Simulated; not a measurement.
**MoSe: density, localisation and related maps**

The calculation's input:

```
crystal:
  lattice:
    - [0.0, 2.6586320872, 2.6586320872]
    - [5.3172641743, 2.6586320872, 2.6586320872]
    - [5.3172641743, 5.3172641743, 0.0]
  atoms:
    - { symbol: Mo, position: [0.0, 0.0, 1.0], spin: 2.0 }
    - { symbol: Se, position: [0.5, 0.5, 0.0] }
    - { symbol: Mo, position: [0.0, 0.0, 0.5], spin: -2.0 }
    - { symbol: Se, position: [0.5, 0.5, 0.5] }
basis:
  ecutwfc: 420
kpoints:
  mp_grid: { grid: [12, 12, 6] }
hamiltonian:
  xc: pbe
  hubbard: { sites: [{ species: Mo, l: d, u_eff: 4.38 }] }
scf:
  occupations: { method: gaussian, width: 0.1 }
output:
  forces: true
  stress: true
  eigenvalues: true
  populations: true
  write_density: true
  write_potential: true
  elf: true
  volumetric_format: npy
magnetization:
  spin_polarized: true
```

Run with:

```sh
dft run input.yaml --threads 1 --pin off --max-ram 2560MiB --backend cpu --events-out ev --progress --plain --runs-dir out
```

Below, planes, directions and counts refer to the cell of the magnetic structure (a = 3.76 Å, b = 3.76 Å, c = 5.32 Å, α = 90.00°, β = 90.00°, γ = 90.00°).

Space group Fm-3m (the run itself found P4/mmm); started from the rock salt prototype, which need not be the ambient phase; computed pressure about 21 GPa in this cell; Hubbard U of 4.38 eV on Mo d only; spin-polarised.

Level of theory: DFT PBE+U, scalar-relativistic, plane waves, PAW.

The density is the valence pseudo-density of a PAW calculation; it isn't the true density close to the nuclei.

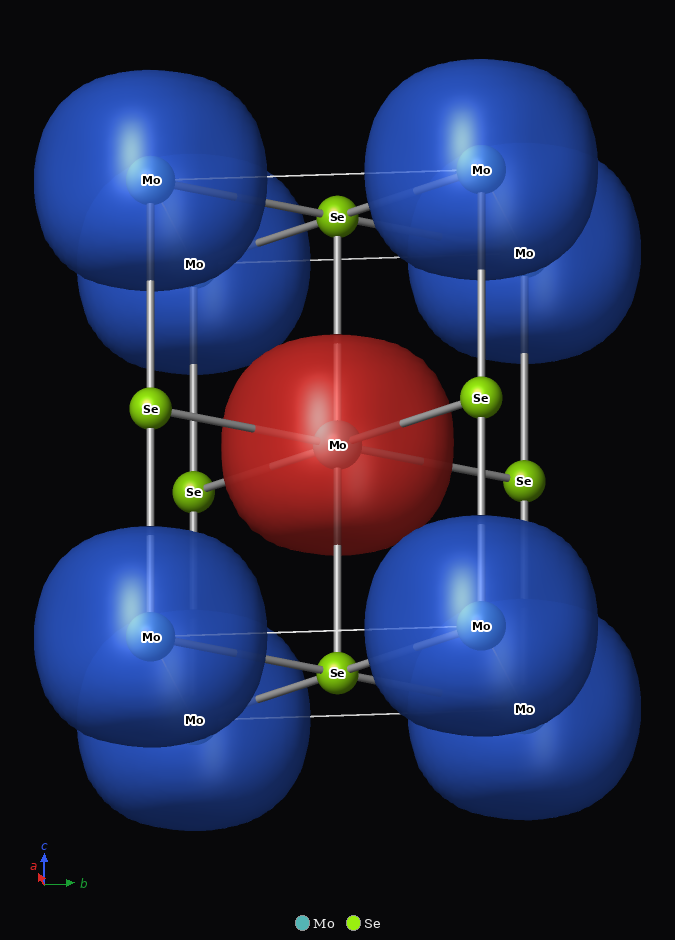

Figure 1. Isosurfaces of the spin density (up minus down) at +0.1 (blue) and −0.1 e/Å³ (red), seen at an oblique angle. Sticks mark near contacts.

> Where is the spin, and how is it ordered?

The largest spin moments sit on Mo: +2.9 μB and −2.9 μB in one cell of 4 atoms: antiferromagnetic in this solution, which needn't be the ground state, with some nearest magnetic neighbours parallel and some opposed. The cell of the calculation (4 atoms) carries 0.0 μB of net spin moment.

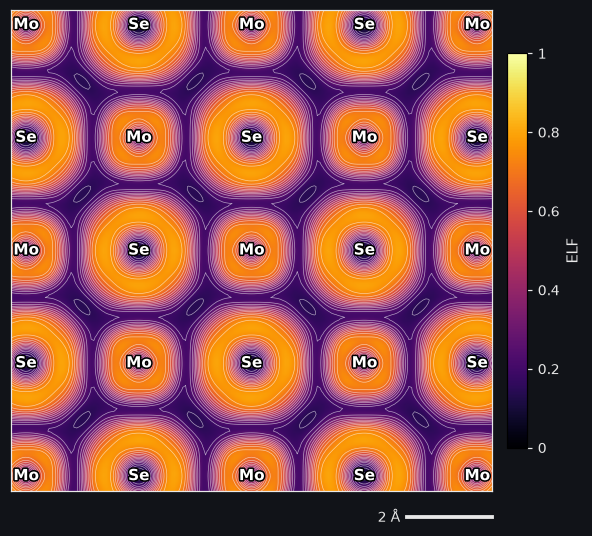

Figure 2. Electron localisation function on the (110) plane of the cell of the magnetic structure.

> What do the fields say about this system?

The plane passes through Mo and Se nuclei. Mo–Se (2.66 Å): the ELF is about 0.40 at the midpoint. The features right at Mo lie inside the PAW spheres, where the map follows smoothed inner orbitals and isn't to be read closely.

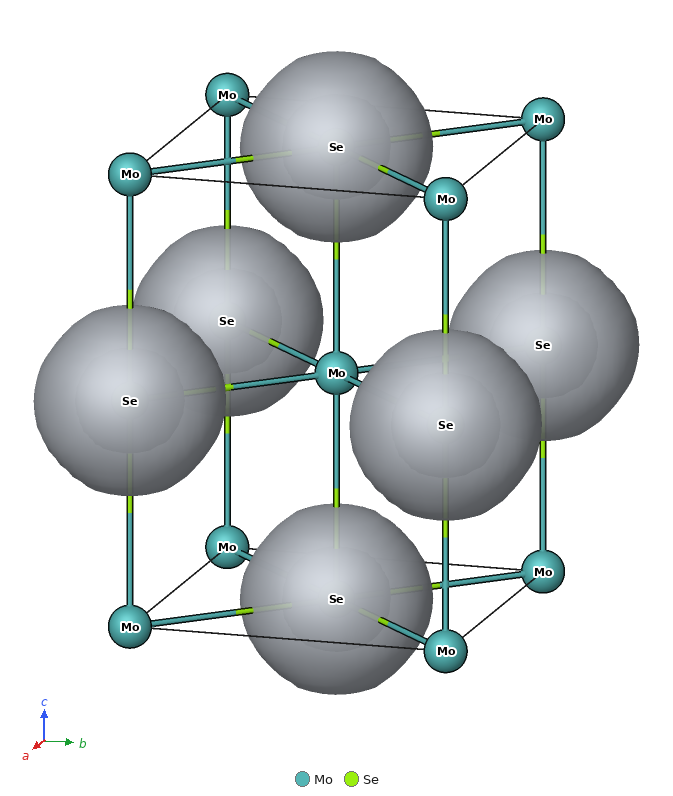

Figure 3. Isosurface of the ELF at 0.7 (grey), seen slightly off an axis. Only the valence region is drawn (cores and ρ < 0.01 e/Å³ removed). Sticks mark near contacts.

> Identify the bonds, lone pairs and shells in this picture.

At this value the surface marks out two regions wrapped around Se (the valence shell of each), counted in one cell of 4 atoms. Any copies at cell faces, edges or corners count once.

> Metal or insulator at this level of theory?

It has no gap at the Fermi level in this calculation; for some compounds with open d or f shells that is a failure of the functional, or of the magnetic order tried, and not a property.

Time and hardware: the PBE+U single point behind this (4 atoms in its input) took 73 s of wall time on one thread of Intel Xeon at 2.5 GHz (Skylake/Cascade Lake), with a peak memory of 0.87 GiB. The host was shared, and the program was a development build.
